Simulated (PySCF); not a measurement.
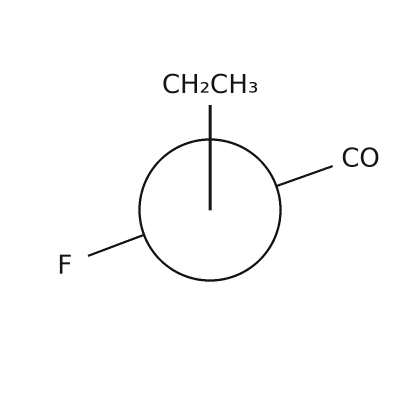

A Newman projection along the O–C bond, oxygen in front; angles are drawn as computed, but eclipsed bonds slightly apart. Geometry: a frame of a GFN2-xTB molecular-dynamics simulation, not a minimum.

> Which molecule is it?

C4H5FO2, CCOC(F)=C=O

> What is the torsion angle from the front CH2CH3 to the back F? The sign is positive where the front bond must turn clockwise to cover the back bond.

−111°, anticlinal.

Run time: the PBE0/pcSseg-1 NMR shielding run behind this (12 atoms in its input) needed 28 s of wall time on one thread (processor not recorded).
